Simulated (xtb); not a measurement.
**C2H3NO (SMILES N=C=CO): GFN2-xTB**

What is the vertical singlet–triplet gap of C2H3NO at GFN2-xTB? 

The results are computed with xtb 6.7.1.

5 further runs of the same task are left out: 3 that didn't finish, 2 set aside as unsound or not needed.

### 1 The structure to begin with

The species is C2H3NO (7 atoms), meant as a singlet with charge 0. SMILES: `N=C=CO`. The shape was relaxed beforehand at GFN2-xTB. This is one conformer, not always the lowest.

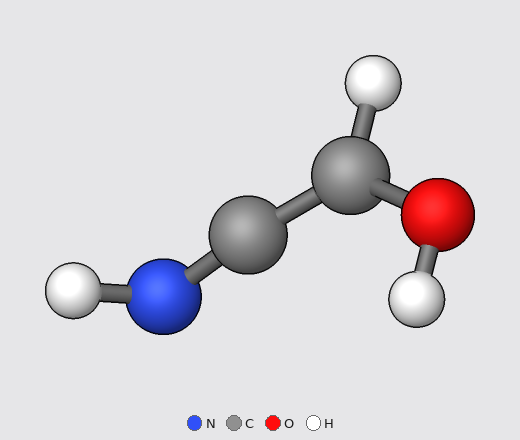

The structure, seen from a chosen angle (nitrogen blue, carbon grey, oxygen red, hydrogen white).

### 2 The energy at GFN2-xTB

.CHRG reads:

```
0
```

.UHF reads:

```
0
```

geom.xyz reads:

```xyz
7

N      1.02084000    -0.60318000     1.35368000
C      0.36831000    -0.03188000     0.49464000
C     -0.50810000     0.55030000    -0.27194000
O     -1.15342000     0.00007000    -1.35991000
H      2.03459000    -0.63452000     1.27863000
H     -0.77259000     1.58434000    -0.11303000
H     -0.92833000    -0.93322000    -1.42778000
```

Started as:

```console
$ xtb geom.xyz --sp | tee out.txt
```

The log of the run:

```text
* xtb version 6.7.1
[...]
          :  # basis functions                  19          :
[...]
          :  # electrons                        22          :
[...]
          :  Hamiltonian                  GFN2-xTB          :
[...]
          :  net charge                          0          :
          :  unpaired electrons                  0          :
[...]
   *** convergence criteria satisfied after 10 iterations ***
[...]
         ::                     SUMMARY                     ::
         :::::::::::::::::::::::::::::::::::::::::::::::::::::
         :: total energy             -12.716714675813 Eh    ::
         :: gradient norm              0.000923163056 Eh/a0 ::
         :: HOMO-LUMO gap              3.010565788853 eV    ::
         ::.................................................::
         :: SCC energy               -12.897230767582 Eh    ::
         :: -> isotropic ES            0.025585720364 Eh    ::
         :: -> anisotropic ES          0.003279819108 Eh    ::
         :: -> anisotropic XC          0.009663807393 Eh    ::
         :: -> dispersion             -0.002521679210 Eh    ::
         :: repulsion energy           0.180516091768 Eh    ::
         :: add. restraining           0.000000000000 Eh    ::
         :: total charge               0.000000000000 e     ::
         :::::::::::::::::::::::::::::::::::::::::::::::::::::
[...]
        11        2.0000           -0.3566591              -9.7052 (HOMO)
        12                         -0.2460229              -6.6946 (LUMO)
[...]
     #   Z          covCN         q      C6AA      α(0)
     1   7 N        1.771    -0.246    27.236     7.728
     2   6 C        1.892     0.060    29.586     8.785
     3   6 C        2.760     0.044    26.997     8.509
     4   8 O        1.658    -0.390    20.661     6.136
     5   1 H        0.860     0.169     1.279     1.772
     6   1 H        0.926     0.073     2.051     2.239
     7   1 H        0.805     0.290     0.751     1.361
[...]
molecular dipole:
                 x           y           z       tot (Debye)
 q only:        0.409      -0.173       0.017
   full:        0.628      -0.184      -0.168       1.716
molecular quadrupole (traceless):
[...]
          | TOTAL ENERGY              -12.716714675813 Eh   |
          | GRADIENT NORM               0.000923163056 Eh/α |
          | HOMO-LUMO GAP               3.010565788853 eV   |
           -------------------------------------------------
[...]
```

Standard error:

```text
normal termination of xtb
```

It took 0.034 s on 1 thread of Intel Xeon 6975P-C (Granite Rapids), shared host.

### 3 The triplet at the same level

start.xyz reads:

```xyz
7

N      1.02084000    -0.60318000     1.35368000
C      0.36831000    -0.03188000     0.49464000
C     -0.50810000     0.55030000    -0.27194000
O     -1.15342000     0.00007000    -1.35991000
H      2.03459000    -0.63452000     1.27863000
H     -0.77259000     1.58434000    -0.11303000
H     -0.92833000    -0.93322000    -1.42778000
```

Started as:

```console
$ xtb start.xyz --gfn2 -c 0 -u 2 --sp --pop > out.txt
```

The log of the run:

```text
* xtb version 6.7.1
[...]
          :  # basis functions                  19          :
[...]
          :  # electrons                        22          :
[...]
          :  Hamiltonian                  GFN2-xTB          :
[...]
          :  net charge                          0          :
          :  unpaired electrons                  2          :
[...]
   *** convergence criteria satisfied after 10 iterations ***
[...]
         ::                     SUMMARY                     ::
         :::::::::::::::::::::::::::::::::::::::::::::::::::::
         :: total energy             -12.587247806475 Eh    ::
         :: gradient norm              0.126061118060 Eh/a0 ::
         :: HOMO-LUMO gap              1.296455888506 eV    ::
         ::.................................................::
         :: SCC energy               -12.767763898244 Eh    ::
         :: -> isotropic ES            0.025724851933 Eh    ::
         :: -> anisotropic ES          0.004144598512 Eh    ::
         :: -> anisotropic XC          0.005129172146 Eh    ::
         :: -> dispersion             -0.002536758902 Eh    ::
         :: repulsion energy           0.180516091768 Eh    ::
         :: add. restraining           0.000000000000 Eh    ::
         :: total charge               0.000000000000 e     ::
         :::::::::::::::::::::::::::::::::::::::::::::::::::::
[...]
        12        1.0000           -0.2095838              -5.7031 (HOMO)
        13                         -0.1619399              -4.4066 (LUMO)
[...]
     #   Z          covCN         q      C6AA      α(0)
     1   7 N        1.771    -0.268    27.777     7.804
     2   6 C        1.892    -0.038    32.144     9.157
     3   6 C        2.760     0.113    25.500     8.270
     4   8 O        1.658    -0.348    19.861     6.016
     5   1 H        0.860     0.175     1.242     1.746
     6   1 H        0.926     0.055     2.264     2.353
     7   1 H        0.805     0.312     0.687     1.302
[...]
molecular dipole:
                 x           y           z       tot (Debye)
 q only:        0.153      -0.171      -0.316
   full:        0.291      -0.204      -0.470       1.498
molecular quadrupole (traceless):
[...]
          | TOTAL ENERGY              -12.587247806475 Eh   |
          | GRADIENT NORM               0.126061118060 Eh/α |
          | HOMO-LUMO GAP               1.296455888506 eV   |
           -------------------------------------------------
[...]
```

Standard error:

```text
normal termination of xtb
```

Run time: 0.026 s. Hardware: 1 thread of Intel Xeon 6975P-C (Granite Rapids), shared host.

### 4 What came out

Level: GFN2-xTB.

| quantity | value |
| --- | --- |
| singlet: total energy | -12.71671 Eh |
| singlet: dipole moment | 1.72 D |
| singlet: HOMO energy | -9.71 eV |
| singlet: LUMO energy | -6.69 eV |
| singlet: HOMO–LUMO gap | 3.01 eV |
| singlet: dispersion energy | -6.62 kJ/mol |
| singlet: mean polarisability (D4 model) | 36.5 bohr³ |
| triplet: total energy | -12.58725 Eh |
| triplet: dipole moment | 1.50 D |
| triplet: HOMO energy (partly filled) | -5.70 eV |
| triplet: LUMO energy | -4.41 eV |
| triplet: dispersion energy | -6.66 kJ/mol |
| triplet: mean polarisability (D4 model) | 36.6 bohr³ |
| vertical energy of the triplet above the singlet | 3.523 eV |

**Reading.** The method runs without spin polarisation, so open shells lack the exchange term that lowers high spin: such gaps come out too high and can have the wrong sign. At this shape the triplet lies 3.52 eV (340 kJ/mol) above the singlet. Mulliken charges (singlet) run from -0.39 on O4 to +0.29 on H7.
